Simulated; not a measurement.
**Geometry relaxation, with input and output: ZrNi (part 1 of 2)**

System: ZrNi (4 atoms in the cell).
Method: DFT PBE, spin-orbit coupling, plane waves, PAW.

The run did not end well. It belongs to a series of runs on one base structure; here: volume × 1.020. Figures and captions count atoms from 1; the log counts them from 0 in places.

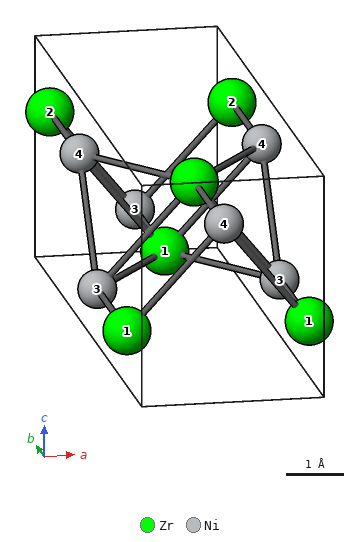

Figure 1. The structure as given in the input (ball-and-stick view of the cell 2 times as large as that of the calculation, set on its symmetry axes, seen slightly off an axis; atoms are numbered from 1 in the order of the input). An atom can appear more than once, as a periodic image.

### Input file
```yaml
crystal:
  lattice:
    - [1.6564208368, -5.0472178255, 0.0]
    - [1.6564208368, 5.0472178255, 0.0]
    - [0.0, 0.0, 4.0992782013]
  atoms:
    - { symbol: Zr, position: [0.8613075688, 0.1386924312, 0.25] }
    - { symbol: Zr, position: [0.1386924312, 0.8613075688, 0.75] }
    - { symbol: Ni, position: [0.5832697237, 0.4167302763, 0.25], spin: 0.05, spin_axis: [0.0, 0.0, 1.0] }
    - { symbol: Ni, position: [0.4167302763, 0.5832697237, 0.75], spin: 0.05, spin_axis: [0.0, 0.0, 1.0] }
basis:
  ecutwfc: 420
  ecutrho_ratio: 4
kpoints:
  mp_grid: { grid: [10, 10, 8] }
hamiltonian:
  xc: pbe
scf:
  occupations: { method: gaussian, width: 0.05 }
output:
  forces: true
  stress: true
  eigenvalues: true
  populations: true
magnetization:
  noncollinear: true
  spin_orbit: true
relax:
  f_tol: 0.01
  max_steps: 40
  cell: { stress_tol: 0.1, fix: [volume] }
```

Run on 4 threads of Arm Neoverse V2, 24 GiB of memory available, shared host.

Run as:
```bash
dft run input.yaml --threads 4 --pin off --max-ram 7168MiB --backend cpu --events-out ev --progress --plain --runs-dir out
```

### What the program printed
```
Engine: dft, aarch64-unknown-linux-gnu
Pseudopotentials: kind: paw_fr
Pseudopotential: Zr, paw_fr, valence charge 12, recommended cutoff 420 eV (normal), Zr.paw#standard-fr
Pseudopotential: Ni, paw_fr, valence charge 18, recommended cutoff 420 eV (normal), Ni.paw#standard-fr
Functional definition: PBE
  parameter kappa = 0.804
  parameter beta = 0.06672455060314922
  exchange = pbe_x(kappa = kappa, mu = beta*pi^2/3)
  correlation = pbe_c(beta = beta)
Crystal: 4 atoms, lattice volume = 68.543 Å³
Basis set: ecut = 420 eV, 1341 PW (Γ), exchange–correlation on 72×72×60 points (8 copies of the dense FFT grid, shifted against one another)
Bands: 72, of which v1, the nominal top of the filled ones, is band 60 counted from 1 (59 counted from 0)
Symmetry: 4 space group operations + 4 with time reversal
Magnetic group: BNS 63.462 (UNI 560), of the structure as read, at distance tolerance 4.1e-5 Å
k-points: 155 of 800 (time reversal used)
Projection manifold: j_resolved (fully-relativistic pseudo-atomic orbitals)
Non-local potential: Zr, projectors of the file, l = 0: 3, l = 1: 4, l = 2: 4, l = 3: 4
Non-local potential: Ni, projectors of the file, l = 0: 3, l = 1: 4, l = 2: 6, l = 3: 2
PAW form: soft (Blöchl's): semilocal exchange-correlation on the pseudo side does not see the compensation charge
PAW one-centre angular grid: Zr, 590 points (default); XC on 64 Gauss nodes
PAW one-centre angular grid: Ni, 590 points (default); XC on 64 Gauss nodes
Initial density: superposition of atomic densities (chi_scale 0.1, normalization cell)
Starting moments: Σ|m| = 0.1 μB on 2 of 4 sites
Initial wavefunctions: pseudopotential atomic-orbital guess
Functional: x = pbe(κ = 0.804, μ = 0.2195149727645171), c = pbe(β = 0.06672455060314922)
SCF iter   1: F=—  HF=-20053.733726 eV  |F-HF|=—  |Δ(HF+E_count)|=         —  Δρ=1.49e-1  dr2=1.86e1  dr2_m=6.18e-3  ethr=3.10e-3  |M|=1.44e-2 ∫|m|=1.90e-2 μB  |m|>n=0.0e0 m-floor=0.0e0 τ_xc=1.7e-17 mc-row=0.0e0  β_m=0.30  ⟨swp⟩=6.0  Hψ=48739  notcnv=0  defer=16
preconditioner: auto → Kerker (q_TF=auto, 2.668 Å⁻¹)  [metal: Δε(μ)=0.004 eV  Ē_g=11.777 eV  σ=0.050 eV  W_gap=0.05  n_scr=26 (ndim 8)  ℏωp=28.4 eV  f_vac=0.000  D(μ)=3.24/eV (n_scr^D=30)]
spin=Noncollinear: Kerker preconditioning applied to the charge; magnetization (m_x, m_y, m_z) channels mix plain (no charge-response kernel on spin).
SCF iter   2: F=—  HF=-20052.341488 eV  |F-HF|=—  |Δ(HF+E_count)|=    1.39e0  Δρ=9.70e-2  dr2=3.39e0  dr2_m=2.34e-3  ethr=3.10e-3  |M|=1.13e-2 ∫|m|=3.40e-2 μB  |m|>n=0.0e0 m-floor=0.0e0 τ_xc=1.7e-7 mc-row=0.0e0  β_m=0.30  ⟨swp⟩=3.0  Hψ=23646  notcnv=0  defer=794
SCF iter   3: F=—  HF=-20051.841979 eV  |F-HF|=—  |Δ(HF+E_count)|=   5.00e-1  Δρ=4.57e-2  dr2=2.94e0  dr2_m=1.78e-3  ethr=3.10e-3  |M|=8.54e-3 ∫|m|=2.20e-2 μB  |m|>n=0.0e0 m-floor=0.0e0 τ_xc=9.9e-8 mc-row=0.0e0  β_m=0.30  ⟨swp⟩=2.0  Hψ=17905  notcnv=0  defer=814
SCF iter   4: F=—  HF=-20051.513762 eV  |F-HF|=—  |Δ(HF+E_count)|=   3.28e-1  Δρ=6.75e-2  dr2=2.88e0  dr2_m=7.43e-4  ethr=3.10e-3  |M|=7.80e-3 ∫|m|=2.73e-2 μB  |m|>n=0.0e0 m-floor=0.0e0 τ_xc=6.8e-8 mc-row=0.0e0  β_m=0.30  ⟨swp⟩=3.1  Hψ=17489  notcnv=0  defer=814
SCF iter   5: F=—  HF=-20051.341346 eV  |F-HF|=—  |Δ(HF+E_count)|=   1.72e-1  Δρ=5.36e-3  dr2=2.39e-2  dr2_m=6.27e-4  ethr=3.10e-3  |M|=3.87e-3 ∫|m|=2.08e-2 μB  |m|>n=0.0e0 m-floor=0.0e0 τ_xc=6.0e-8 mc-row=0.0e0  β_m=0.30  ⟨swp⟩=2.0  Hψ=13901  notcnv=0  defer=810
SCF iter   6: F=—  HF=-20051.367914 eV  |F-HF|=—  |Δ(HF+E_count)|=   2.66e-2  Δρ=2.21e-2  dr2=3.47e-1  dr2_m=3.65e-4  ethr=3.99e-5  |M|=3.26e-3 ∫|m|=1.91e-2 μB  |m|>n=0.0e0 m-floor=0.0e0 τ_xc=6.2e-8 mc-row=0.0e0  β_m=0.30  ⟨swp⟩=2.4  Hψ=17673  notcnv=0  defer=810
SCF iter   7: F=—  HF=-20051.338889 eV  |F-HF|=—  |Δ(HF+E_count)|=   2.90e-2  Δρ=4.71e-3  dr2=1.05e-2  dr2_m=2.65e-4  ethr=3.99e-5  |M|=1.84e-3 ∫|m|=1.56e-2 μB  |m|>n=0.0e0 m-floor=0.0e0 τ_xc=6.3e-8 mc-row=0.0e0  β_m=0.30  ⟨swp⟩=2.3  Hψ=16776  notcnv=0  defer=806
SCF iter   8: F=—  HF=-20051.339930 eV  |F-HF|=—  |Δ(HF+E_count)|=   1.04e-3  Δρ=1.15e-3  dr2=3.24e-4  dr2_m=1.72e-4  ethr=1.76e-5  |M|=1.20e-3 ∫|m|=1.36e-2 μB  |m|>n=0.0e0 m-floor=0.0e0 τ_xc=6.0e-8 mc-row=0.0e0  β_m=0.30  ⟨swp⟩=2.0  Hψ=13490  notcnv=0  defer=802
SCF iter   9: F=—  HF=-20051.340932 eV  |F-HF|=—  |Δ(HF+E_count)|=   1.00e-3  Δρ=1.19e-3  dr2=8.74e-4  dr2_m=1.14e-4  ethr=5.40e-7  |M|=7.07e-4 ∫|m|=1.17e-2 μB  |m|>n=0.0e0 m-floor=0.0e0 τ_xc=5.4e-8 mc-row=0.0e0  β_m=0.30  ⟨swp⟩=2.0  Hψ=19656  notcnv=0  defer=802
Mixer restart at iter 9: flushing history
spin-set hold released at iteration 9 (site moments contracting): the magnetisation degrees of freedom join the quasi-Newton model from the next iteration; the mixer history was flushed
SCF iter  10: F=—  HF=-20051.340889 eV  |F-HF|=—  |Δ(HF+E_count)|=   4.32e-5  Δρ=6.93e-4  dr2=1.40e-4  dr2_m=7.55e-5  ethr=5.40e-7  |M|=3.71e-4 ∫|m|=1.01e-2 μB  |m|>n=0.0e0 m-floor=0.0e0 τ_xc=4.7e-8 mc-row=0.0e0  β_m=0.30  ⟨swp⟩=2.0  Hψ=14208  notcnv=0  defer=802
SCF iter  11: F=—  HF=-20051.340865 eV  |F-HF|=—  |Δ(HF+E_count)|=   2.30e-5  Δρ=6.47e-4  dr2=2.56e-4  dr2_m=5.42e-5  ethr=2.33e-7  |M|=1.60e-4 ∫|m|=8.90e-3 μB  |m|>n=0.0e0 m-floor=0.0e0 τ_xc=4.0e-8 mc-row=0.0e0  β_m=0.12  ⟨swp⟩=2.0  Hψ=15285  notcnv=0  defer=802
SCF iter  12: F=—  HF=-20051.340847 eV  |F-HF|=—  |Δ(HF+E_count)|=   1.86e-5  Δρ=4.64e-4  dr2=9.94e-6  dr2_m=3.39e-5  ethr=2.33e-7  |M|=4.61e-5 ∫|m|=7.49e-3 μB  |m|>n=0.0e0 m-floor=0.0e0 τ_xc=3.2e-8 mc-row=0.0e0  β_m=0.24  ⟨swp⟩=2.0  Hψ=13062  notcnv=0  defer=802
SCF iter  13: F=—  HF=-20051.340876 eV  |F-HF|=—  |Δ(HF+E_count)|=   2.92e-5  Δρ=2.52e-4  dr2=3.33e-6  dr2_m=9.95e-6  ethr=1.66e-8  |M|=2.26e-4 ∫|m|=4.56e-3 μB  |m|>n=0.0e0 m-floor=0.0e0 τ_xc=1.4e-8 mc-row=0.0e0  β_m=0.74  ⟨swp⟩=2.0  Hψ=19118  notcnv=0  defer=802
SCF iter  14: F=—  HF=-20051.340879 eV  |F-HF|=—  |Δ(HF+E_count)|=   2.50e-6  Δρ=7.24e-5  dr2=2.92e-6  dr2_m=4.63e-8  ethr=5.55e-9  |M|=1.66e-4 ∫|m|=6.64e-4 μB  |m|>n=0.0e0 m-floor=0.0e0 τ_xc=8.2e-10 mc-row=0.0e0  β_m=0.87  ⟨swp⟩=2.0  Hψ=17612  notcnv=0  defer=802
SCF iter  15: F=—  HF=-20051.340879 eV  |F-HF|=—  |Δ(HF+E_count)|=   1.71e-8  Δρ=2.75e-5  dr2=4.24e-7  dr2_m=6.78e-9  ethr=4.87e-9  |M|=8.22e-5 ∫|m|=2.93e-4 μB  |m|>n=0.0e0 m-floor=0.0e0 τ_xc=2.3e-10 mc-row=0.0e0  β_m=0.93  ⟨swp⟩=1.3  Hψ=10474  notcnv=0  defer=802
SCF iter  16: F=—  HF=-20051.340879 eV  |F-HF|=—  |Δ(HF+E_count)|=   1.53e-8  Δρ=3.09e-6  dr2=5.07e-9  dr2_m=4.27e-10  ethr=1.67e-10  |M|=2.11e-5 ∫|m|=7.41e-5 μB  |m|>n=0.0e0 m-floor=0.0e0 τ_xc=2.3e-11 mc-row=0.0e0  β_m=0.97  ⟨swp⟩=9.1  Hψ=53703  notcnv=0
SCF iter  17: F=-20051.340879 eV  HF=-20051.340879 eV  |F-HF|=2.33e-10  |Δ(HF+E_count)|=  5.06e-10  Δρ=6.49e-7  dr2=2.96e-10  dr2_m=4.48e-12  ethr=8.45e-12  |M|=1.98e-6 ∫|m|=7.57e-6 μB  |m|>n=0.0e0 m-floor=0.0e0 τ_xc=1.3e-13 mc-row=0.0e0  ⟨swp⟩=2.4  Hψ=21223  notcnv=0
WARN: the starting moments were not kept: the SCF closed with an absolute magnetisation of 7.5e-6 μB, where they sum to 0.1 μB in size (2 sites). That is at most 0.1 of that sum. Measured as dr2_m measures the in/out step, that magnetisation stands 1.1e-11 eV from none, at or under the dr2_threshold of 1.0e-7 eV: it is no larger than a step whose dr2_m would equal this threshold. The system may hold no moment; this SCF shows only that its start led to no more than that. To try another start: raise the starting moments (crystal.atoms[].spin, magnetization.per_species, magnetization.initial_magnetization, or on a non-collinear deck that types none of these the spinor_matrix: blocks that start its atoms; where the total moment is fixed, keep their sum and leave initial_magnetization as it is; typed ones take the place of any that the run laid by itself, positive ones on a crystal's lanthanoids without a Hubbard term where scf.initial_density.shell_occupations: [] is typed) or, if the notice of its spin-set hold's release reads "site moments contracting" or "site moments show no strong build", lengthen the hold (scf.mixing.spin_hold: { on: { confirm: 4 } }). Each may lead to a state that holds a moment. A second SCF, from the converged charge density, with the starting moments and any scf.initial_density.shell_occupations laid on it anew, would have followed, and was not run: the deck does not ask for one (magnetization.retry_lost_moments is false, the default). To let it run, set magnetization.retry_lost_moments: true and run the deck again, where that key's refused combinations let it; where memory then withholds it, that run's warning says so.
SCF 1 converged in 17 iterations: F = -20051.340879 eV  dr2 = 2.96e-10
  greatest PAW one-centre occupation: 1.000 electrons in one spin orbital (limit 2), on the Ni atom at site 3 (counted from 0), in its partial waves of l = 0
relax step   1: F+E_penalty+E_count = -20051.34087850 eV  Δ(F+E_penalty+E_count) = +0.000e0 eV  max|allowed force component| = 5.453e-2 eV/Å  Δτ_max = 0.0000 Å  P = -2.701 GPa  Ω = 68.543 Å³  fix = [volume]  reactions: volume -2.701 GPa  (17 SCF iters, dr2 threshold 1.00e-7 eV, accepted)
Projection manifold: j_resolved (fully-relativistic pseudo-atomic orbitals)
Initial density: handed on by an earlier stage of this run
Starting moments: Σ|m| = 0.1 μB on 2 of 4 sites; this step starts from the density that it was given
Initial wavefunctions: those handed on with the density
iter 1 solved again at ethr=5.48e-6 eV; its pass at ethr=3.10e-3 eV (dr2=3.29e-3 eV) is discarded
```

Run time: the PBE fixed-volume relaxation with spin-orbit coupling behind this (4 atoms in its input) was stopped at its time limit after 3.3 min of wall time on 4 threads of Arm Neoverse V2. The machine was shared, so the time is rough. The program was a development build.
